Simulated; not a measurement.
# Nudged elastic band of C2H7FN2O (part 1 of 2)

C2H7FN2O, computed with RKS PBE-D4/cc-pVDZ.

The run did not end well. One setting was made poor on purpose. It belongs to a series of runs on one base structure; here: band between the two ends.

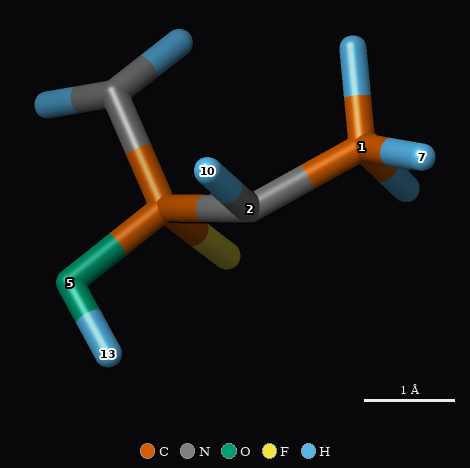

**Figure 1.** The starting structure (stick view, seen at a tilt; atoms are numbered from 1 in the order of the input).

### Outcome

```tsv
quantity	value
outcome	not converged
barrier, forward (band not converged)	0.964 eV
barrier, backward	0.886 eV
hardware	2 threads of Intel Xeon (Sapphire Rapids), 16 GiB of memory available, shared host
wall time	7.7 min (CPU time 15 min)
peak memory	0.19 GiB
```

The run did not converge: “NEB band did not converge after 60 iterations: max|band force component| = 4.19e-1 eV/Å (threshold 5.0e-2); raise `neb.max_iterations` in a new run, which can start from the last band evaluated (`neb.initial_path`, with `crystal.atoms` and `neb.final_atoms` set to its first and last images), add images, or start from endpoints closer to local minima …” Its last values are not results. A deliberately poor setting: spring.

### The input
```yaml
crystal:
  periodic: [false, false, false]
  atoms:
    - { symbol: C, position_ang: [0.72128, -0.67344, 1.344298] }
    - { symbol: "N", position_ang: [0.80324, 0.351158, 0.302106] }
    - { symbol: C, position_ang: [-0.384877, 0.521339, -0.507815] }
    - { symbol: "N", position_ang: [-0.712232, -0.585338, -1.355144] }
    - { symbol: O, position_ang: [-0.24196, 1.630286, -1.321261] }
    - { symbol: F, position_ang: [-1.439974, 0.771426, 0.435926] }
    - { symbol: H, position_ang: [1.667705, -0.678049, 1.919531] }
    - { symbol: H, position_ang: [0.54934, -1.712953, 0.967327] }
    - { symbol: H, position_ang: [-0.102248, -0.414413, 2.035325] }
    - { symbol: H, position_ang: [1.560135, 0.121171, -0.356394] }
    - { symbol: H, position_ang: [-1.505478, -0.313451, -1.953264] }
    - { symbol: H, position_ang: [-1.047801, -1.358403, -0.765578] }
    - { symbol: H, position_ang: [0.15317, 2.305969, -0.730158] }
basis:
  gaussian: { orbitals: cc-pVDZ }
hamiltonian:
  xc: pbe
  dispersion: d4
neb:
  order_check: false
  images: 5
  f_tol: 0.05
  max_iterations: 60
  spring: 50.0
  final_atoms:
    - { symbol: C, position_ang: [0.92688777, -1.11074619, 1.13947728] }
    - { symbol: "N", position_ang: [1.22738549, 0.26646578, 0.7065781] }
    - { symbol: C, position_ang: [-1.29097493, 0.65306992, -1.36776288] }
    - { symbol: "N", position_ang: [-2.21062, 0.77875265, -2.23323146] }
    - { symbol: O, position_ang: [0.00264149, 0.62419681, -1.59057826] }
    - { symbol: F, position_ang: [-1.56936559, 0.51865576, 0.01480229] }
    - { symbol: H, position_ang: [1.29317184, -1.35640795, 2.16003005] }
    - { symbol: H, position_ang: [0.79663615, 0.93843981, 1.35761011] }
    - { symbol: H, position_ang: [-0.17045842, -1.24840257, 1.10862476] }
    - { symbol: H, position_ang: [2.24117181, 0.44508874, 0.73849461] }
    - { symbol: H, position_ang: [-3.12557034, 0.76153704, -1.75809381] }
    - { symbol: H, position_ang: [1.37946077, -1.82261103, 0.42182597] }
    - { symbol: H, position_ang: [0.51993396, 0.51726324, -0.68287775] }
  initial_path:
    images:
      - { positions_ang: [[0.72128, -0.67344, 1.344298], [0.80324, 0.351158, 0.302106], [-0.384877, 0.521339, -0.507815], [-0.712232, -0.585338, -1.355144], [-0.24196, 1.630286, -1.321261], [-1.439974, 0.771426, 0.435926], [1.667705, -0.678049, 1.919531], [0.54934, -1.712953, 0.967327], [-0.102248, -0.414413, 2.035325], [1.560135, 0.121171, -0.356394], [-1.505478, -0.313451, -1.953264], [-1.047801, -1.358403, -0.765578], [0.15317, 2.305969, -0.730158]] }
      - { positions_ang: [[0.75169763, -0.74061269, 1.32380178], [0.81880846, 0.2825588, 0.26900379], [-0.39428098, 0.47065916, -0.49562079], [-0.64408148, -0.60514734, -1.37480509], [-0.2749081, 1.61589167, -1.25281118], [-1.43210203, 0.65032909, 0.4230058], [1.7058663, -0.77586661, 1.85255084], [0.3497059, -1.10260985, 1.03437984], [-0.03245674, -0.43284691, 2.06340933], [1.52870386, 0.01118893, -0.40574618], [-1.42936494, -0.29691673, -1.97820035], [-1.05054133, -1.36699617, -0.80966224], [0.12325345, 2.25567066, -0.63440656]] }
      - { positions_ang: [[0.78211527, -0.80778537, 1.30330556], [0.83437691, 0.2139596, 0.23590158], [-0.40368497, 0.41997932, -0.48342659], [-0.57593096, -0.62495668, -1.39446619], [-0.30785621, 1.60149734, -1.18436136], [-1.42423005, 0.52923217, 0.4100856], [1.7440276, -0.87368423, 1.78557067], [0.1500718, -0.49226671, 1.10143268], [0.03733452, -0.45128082, 2.09149367], [1.49727272, -0.09879314, -0.45509835], [-1.35325187, -0.28038246, -2.00313669], [-1.05328166, -1.37558934, -0.85374647], [0.0933369, 2.20537232, -0.53865511]] }
      - { positions_ang: [[0.8125329, -0.87495806, 1.28280934], [0.84994537, 0.1453604, 0.20279937], [-0.41308895, 0.36929948, -0.47123238], [-0.50778044, -0.64476603, -1.41412728], [-0.34080431, 1.58710301, -1.11591153], [-1.41635808, 0.40813526, 0.3971654], [1.7821889, -0.97150184, 1.71859051], [-0.0495623, 0.11807644, 1.16848552], [0.10712578, -0.46971473, 2.119578], [1.46584158, -0.20877521, -0.50445053], [-1.27713881, -0.26384818, -2.02807304], [-1.05602199, -1.38418251, -0.89783071], [0.06342035, 2.15507398, -0.44290367]] }
      - { positions_ang: [[0.85065119, -0.9535541, 1.23503199], [0.97575875, 0.18572886, 0.37072561], [-0.70571761, 0.46388962, -0.77007588], [-1.07539363, -0.1702598, -1.68716201], [-0.22632238, 1.26613427, -1.27413378], [-1.46736058, 0.44497543, 0.26971103], [1.61918322, -1.09980388, 1.86573702], [0.23250385, 0.39153089, 1.23152705], [0.01459772, -0.72927734, 1.78259359], [1.72428499, 0.00917944, -0.09013548], [-1.89328265, 0.07794689, -1.93807996], [-0.2441944, -1.53032535, -0.45794515], [0.21559155, 1.60913706, -0.52289503]] }
      - { positions_ang: [[0.88876948, -1.03215014, 1.18725463], [1.10157212, 0.22609732, 0.53865186], [-0.99834627, 0.55847977, -1.06891938], [-1.64300681, 0.30424642, -1.96019673], [-0.11184045, 0.94516554, -1.43235602], [-1.51836309, 0.48181559, 0.14225666], [1.45617753, -1.22810591, 2.01288354], [0.51457, 0.66498535, 1.29456858], [-0.07793035, -0.98883996, 1.44560917], [1.9827284, 0.22713409, 0.32417956], [-2.5094265, 0.41974196, -1.84808688], [0.56763318, -1.67646819, -0.01805959], [0.36776275, 1.06320015, -0.60288639]] }
      - { positions_ang: [[0.92688777, -1.11074619, 1.13947728], [1.22738549, 0.26646578, 0.7065781], [-1.29097493, 0.65306992, -1.36776288], [-2.21062, 0.77875265, -2.23323146], [0.00264149, 0.62419681, -1.59057826], [-1.56936559, 0.51865576, 0.01480229], [1.29317184, -1.35640795, 2.16003005], [0.79663615, 0.93843981, 1.35761011], [-0.17045842, -1.24840257, 1.10862476], [2.24117181, 0.44508874, 0.73849461], [-3.12557034, 0.76153704, -1.75809381], [1.37946077, -1.82261103, 0.42182597], [0.51993396, 0.51726324, -0.68287775]] }
```

Launch command:
```bash
dft run input.yaml --threads 2 --pin off --max-ram 3072MiB --backend cpu --events-out ev --progress --plain --runs-dir out
```

### Log
```
Engine: dft, x86_64-unknown-linux-gnu
Functional definition: PBE
  parameter kappa = 0.804
  parameter beta = 0.06672455060314922
  exchange = pbe_x(kappa = kappa, mu = beta*pi^2/3)
  correlation = pbe_c(beta = beta)
1433 factors; their error is unknown
mean field evaluation 1: about -9909.2274 eV, gradient 7.9e1 eV
mean field evaluation 2: about -9889.9584 eV, gradient 1.2e2 eV
mean field evaluation 4: about -9921.5648 eV, gradient 7.1e0 eV
mean field evaluation 8: about -9921.6373 eV, gradient 1.3e-1 eV
mean field evaluation 16: about -9921.5679 eV, gradient 9.3e-4 eV
mean field -9921.56787223 eV, -364.6108942243 hartree, gradient 4.8e-5 eV, S^2 0.000000; 0 other end points of the search recorded, 0 dependent functions left out
the calculation of the forces begins
reference -9921.56790536 eV, -364.6108954416 hartree; 25, 25 occupied and 94, 94 virtual orbitals, 1433 factors
1433 factors; their error is unknown
mean field evaluation 32: about -9921.5308 eV, gradient 3.5e-2 eV
mean field -9921.53080276 eV, -364.6095319462 hartree, gradient 2.7e-5 eV, S^2 0.000000; 0 other end points of the search recorded, 0 dependent functions left out
[... from here on the field's lines of each further geometry are left out, up to the last ...]
NEB iter   1: max|band force component| = 6.266e1 eV/Å  barrier→ = 17.8873 eV  barrier← = 17.8104 eV  Δτ_max = 0.2000 Å  (218 SCF iters)
NEB iter   2: max|band force component| = 2.233e1 eV/Å  barrier→ = 9.3989 eV  barrier← = 9.3219 eV  Δτ_max = 0.1989 Å  (180 SCF iters)
NEB iter   3: max|band force component| = 1.663e1 eV/Å  barrier→ = 7.1150 eV  barrier← = 7.0380 eV  Δτ_max = 0.2000 Å  (168 SCF iters)
NEB iter   4: max|band force component| = 1.566e1 eV/Å  barrier→ = 7.2604 eV  barrier← = 7.1834 eV  Δτ_max = 0.2000 Å  (174 SCF iters)
NEB iter   5: max|band force component| = 1.379e1 eV/Å  barrier→ = 7.2812 eV  barrier← = 7.2042 eV  Δτ_max = 0.1950 Å  (165 SCF iters)
NEB iter   6: max|band force component| = 1.260e1 eV/Å  barrier→ = 8.6009 eV  barrier← = 8.5239 eV  Δτ_max = 0.2000 Å  (166 SCF iters)
NEB iter   7: max|band force component| = 7.238e0 eV/Å  barrier→ = 6.4355 eV  barrier← = 6.3585 eV  Δτ_max = 0.1977 Å  (166 SCF iters)
NEB iter   8: max|band force component| = 3.308e0 eV/Å  barrier→ = 4.9785 eV  barrier← = 4.9016 eV  Δτ_max = 0.2000 Å  (161 SCF iters)
NEB iter   9: max|band force component| = 1.922e0 eV/Å  barrier→ = 4.3287 eV  barrier← = 4.2517 eV  Δτ_max = 0.2000 Å  (164 SCF iters)
NEB iter  10: max|band force component| = 2.415e0 eV/Å  barrier→ = 3.1307 eV  barrier← = 3.0537 eV  Δτ_max = 0.1022 Å  (165 SCF iters)
NEB iter  11: max|band force component| = 1.137e0 eV/Å  barrier→ = 2.7983 eV  barrier← = 2.7214 eV  Δτ_max = 0.1998 Å  (153 SCF iters)
NEB iter  12: max|band force component| = 1.056e0 eV/Å  barrier→ = 2.0135 eV  barrier← = 1.9365 eV  Δτ_max = 0.1951 Å  (157 SCF iters)
NEB iter  13: max|band force component| = 7.110e-1 eV/Å  barrier→ = 1.5747 eV  barrier← = 1.4977 eV  Δτ_max = 0.1992 Å  (163 SCF iters)
NEB iter  14: max|band force component| = 1.166e0 eV/Å  barrier→ = 1.4161 eV  barrier← = 1.3391 eV  Δτ_max = 0.1004 Å  (162 SCF iters)
NEB iter  15: max|band force component| = 7.674e-1 eV/Å  barrier→ = 1.6711 eV  barrier← = 1.5941 eV  Δτ_max = 0.0995 Å  (152 SCF iters)
NEB iter  16: max|band force component| = 8.035e-1 eV/Å  barrier→ = 1.7415 eV  barrier← = 1.6646 eV  Δτ_max = 0.2000 Å  (152 SCF iters)
NEB iter  17: max|band force component| = 5.931e-1 eV/Å  barrier→ = 1.5601 eV  barrier← = 1.4832 eV  Δτ_max = 0.2000 Å  (156 SCF iters)
NEB iter  18: max|band force component| = 1.551e0 eV/Å  barrier→ = 2.2757 eV  barrier← = 2.1987 eV  Δτ_max = 0.0976 Å  (161 SCF iters)
NEB iter  19: max|band force component| = 1.004e0 eV/Å  barrier→ = 2.7339 eV  barrier← = 2.6570 eV  Δτ_max = 0.0996 Å  (153 SCF iters)
NEB iter  20: max|band force component| = 7.798e-1 eV/Å  barrier→ = 3.2118 eV  barrier← = 3.1348 eV  Δτ_max = 0.0997 Å  (150 SCF iters)
NEB iter  21: max|band force component| = 6.767e-1 eV/Å  barrier→ = 3.0675 eV  barrier← = 2.9905 eV  Δτ_max = 0.1000 Å  (152 SCF iters)
NEB iter  22: max|band force component| = 5.682e-1 eV/Å  barrier→ = 2.7219 eV  barrier← = 2.6449 eV  Δτ_max = 0.1003 Å  (152 SCF iters)
NEB iter  23: max|band force component| = 1.463e0 eV/Å  barrier→ = 2.8612 eV  barrier← = 2.7842 eV  CI = image 3  Δτ_max = 0.1000 Å  (149 SCF iters)
NEB iter  24: max|band force component| = 1.274e0 eV/Å  barrier→ = 2.6520 eV  barrier← = 2.5751 eV  CI = image 3  Δτ_max = 0.1996 Å  (151 SCF iters)
NEB iter  25: max|band force component| = 9.141e-1 eV/Å  barrier→ = 2.1140 eV  barrier← = 2.0370 eV  CI = image 3  Δτ_max = 0.1987 Å  (162 SCF iters)
NEB iter  26: max|band force component| = 8.800e-1 eV/Å  barrier→ = 1.7300 eV  barrier← = 1.6530 eV  CI = image 3  Δτ_max = 0.1989 Å  (150 SCF iters)
NEB iter  27: max|band force component| = 7.768e-1 eV/Å  barrier→ = 1.4838 eV  barrier← = 1.4069 eV  CI = image 3  Δτ_max = 0.2000 Å  (147 SCF iters)
NEB iter  28: max|band force component| = 1.673e0 eV/Å  barrier→ = 1.9243 eV  barrier← = 1.8473 eV  CI = image 3  Δτ_max = 0.1004 Å  (149 SCF iters)
NEB iter  29: max|band force component| = 1.307e0 eV/Å  barrier→ = 2.0460 eV  barrier← = 1.9690 eV  CI = image 3  Δτ_max = 0.2000 Å  (151 SCF iters)
NEB iter  30: max|band force component| = 7.316e-1 eV/Å  barrier→ = 1.4971 eV  barrier← = 1.4201 eV  CI = image 3  Δτ_max = 0.2000 Å  (167 SCF iters)
NEB iter  31: max|band force component| = 9.115e-1 eV/Å  barrier→ = 1.7002 eV  barrier← = 1.6232 eV  CI = image 3  Δτ_max = 0.0996 Å  (148 SCF iters)
NEB iter  32: max|band force component| = 5.937e-1 eV/Å  barrier→ = 1.5226 eV  barrier← = 1.4456 eV  CI = image 3  Δτ_max = 0.2000 Å  (153 SCF iters)
NEB iter  33: max|band force component| = 6.594e-1 eV/Å  barrier→ = 1.6583 eV  barrier← = 1.5813 eV  CI = image 3  Δτ_max = 0.1960 Å  (151 SCF iters)
NEB iter  34: max|band force component| = 5.143e-1 eV/Å  barrier→ = 1.4977 eV  barrier← = 1.4207 eV  CI = image 3  Δτ_max = 0.2000 Å  (147 SCF iters)
NEB iter  35: max|band force component| = 3.930e-1 eV/Å  barrier→ = 1.3655 eV  barrier← = 1.2886 eV  CI = image 3  Δτ_max = 0.2000 Å  (150 SCF iters)
NEB iter  36: max|band force component| = 5.253e-1 eV/Å  barrier→ = 1.2507 eV  barrier← = 1.1737 eV  CI = image 3  Δτ_max = 0.1004 Å  (151 SCF iters)
NEB iter  37: max|band force component| = 4.764e-1 eV/Å  barrier→ = 1.1877 eV  barrier← = 1.1108 eV  CI = image 3  Δτ_max = 0.1003 Å  (152 SCF iters)
NEB iter  38: max|band force component| = 3.438e-1 eV/Å  barrier→ = 1.1320 eV  barrier← = 1.0550 eV  CI = image 3  Δτ_max = 0.0998 Å  (152 SCF iters)
NEB iter  39: max|band force component| = 2.313e-1 eV/Å  barrier→ = 1.0975 eV  barrier← = 1.0206 eV  CI = image 3  Δτ_max = 0.0502 Å  (151 SCF iters)
NEB iter  40: max|band force component| = 4.137e-1 eV/Å  barrier→ = 1.1387 eV  barrier← = 1.0617 eV  CI = image 3  Δτ_max = 0.0250 Å  (150 SCF iters)
NEB iter  41: max|band force component| = 3.931e-1 eV/Å  barrier→ = 1.1435 eV  barrier← = 1.0665 eV  CI = image 3  Δτ_max = 0.0501 Å  (152 SCF iters)
NEB iter  42: max|band force component| = 3.784e-1 eV/Å  barrier→ = 1.1494 eV  barrier← = 1.0724 eV  CI = image 3  Δτ_max = 0.1003 Å  (153 SCF iters)
NEB iter  43: max|band force component| = 1.956e-1 eV/Å  barrier→ = 1.0924 eV  barrier← = 1.0154 eV  CI = image 3  Δτ_max = 0.1003 Å  (150 SCF iters)
NEB iter  44: max|band force component| = 1.999e-1 eV/Å  barrier→ = 1.0953 eV  barrier← = 1.0183 eV  CI = image 3  Δτ_max = 0.1000 Å  (151 SCF iters)
NEB iter  45: max|band force component| = 3.954e-1 eV/Å  barrier→ = 1.0877 eV  barrier← = 1.0107 eV  CI = image 3  Δτ_max = 0.0500 Å  (149 SCF iters)
NEB iter  46: max|band force component| = 1.619e-1 eV/Å  barrier→ = 1.0709 eV  barrier← = 0.9940 eV  CI = image 3  Δτ_max = 0.0999 Å  (152 SCF iters)
NEB iter  47: max|band force component| = 1.712e-1 eV/Å  barrier→ = 1.0506 eV  barrier← = 0.9737 eV  CI = image 3  Δτ_max = 0.1000 Å  (148 SCF iters)
NEB iter  48: max|band force component| = 1.792e-1 eV/Å  barrier→ = 1.0338 eV  barrier← = 0.9569 eV  CI = image 3  Δτ_max = 0.0501 Å  (149 SCF iters)
NEB iter  49: max|band force component| = 1.684e-1 eV/Å  barrier→ = 1.0254 eV  barrier← = 0.9484 eV  CI = image 3  Δτ_max = 0.0499 Å  (146 SCF iters)
NEB iter  50: max|band force component| = 1.489e-1 eV/Å  barrier→ = 1.0229 eV  barrier← = 0.9459 eV  CI = image 3  Δτ_max = 0.1002 Å  (154 SCF iters)
NEB iter  51: max|band force component| = 1.750e-1 eV/Å  barrier→ = 1.0092 eV  barrier← = 0.9322 eV  CI = image 3  Δτ_max = 0.0501 Å  (150 SCF iters)
NEB iter  52: max|band force component| = 1.989e-1 eV/Å  barrier→ = 1.0051 eV  barrier← = 0.9281 eV  CI = image 3  Δτ_max = 0.0501 Å  (147 SCF iters)
NEB iter  53: max|band force component| = 1.966e-1 eV/Å  barrier→ = 1.0007 eV  barrier← = 0.9237 eV  CI = image 3  Δτ_max = 0.0499 Å  (155 SCF iters)
NEB iter  54: max|band force component| = 2.368e-1 eV/Å  barrier→ = 0.9978 eV  barrier← = 0.9208 eV  CI = image 3  Δτ_max = 0.0501 Å  (152 SCF iters)
NEB iter  55: max|band force component| = 2.586e-1 eV/Å  barrier→ = 0.9956 eV  barrier← = 0.9187 eV  CI = image 3  Δτ_max = 0.1000 Å  (153 SCF iters)
NEB iter  56: max|band force component| = 4.100e-1 eV/Å  barrier→ = 0.9930 eV  barrier← = 0.9160 eV  CI = image 3  Δτ_max = 0.0499 Å  (156 SCF iters)
NEB iter  57: max|band force component| = 4.123e-1 eV/Å  barrier→ = 0.9850 eV  barrier← = 0.9080 eV  CI = image 3  Δτ_max = 0.0989 Å  (152 SCF iters)
NEB iter  58: max|band force component| = 3.800e-1 eV/Å  barrier→ = 0.9640 eV  barrier← = 0.8871 eV  CI = image 3  Δτ_max = 0.1138 Å  (152 SCF iters)
NEB iter  59: max|band force component| = 3.677e-1 eV/Å  barrier→ = 0.9786 eV  barrier← = 0.9016 eV  CI = image 3  Δτ_max = 0.2000 Å  (153 SCF iters)
the calculation of the forces begins
reference -9921.52527763 eV, -364.6093289017 hartree; 25, 25 occupied and 94, 94 virtual orbitals, 1433 factors
these checks for a lower state are left out or cut short: starts, cluster_reference, orbital_swaps, neighbouring_geometries, increment
1433 factors; their error is unknown
mean field evaluation 2240: about -9921.5046 eV, gradient 1.3e0 eV
mean field -9921.44506705 eV, -364.6063812172 hartree, gradient 2.5e-5 eV, S^2 0.000000; 0 other end points of the search recorded, 0 dependent functions left out
the calculation of the forces begins
reference -9921.44510331 eV, -364.6063825497 hartree; 25, 25 occupied and 94, 94 virtual orbitals, 1433 factors
NEB iter  60: max|band force component| = 4.194e-1 eV/Å  barrier→ = 0.9635 eV  barrier← = 0.8865 eV  CI = image 3  Δτ_max = 0.2000 Å  (150 SCF iters)
```
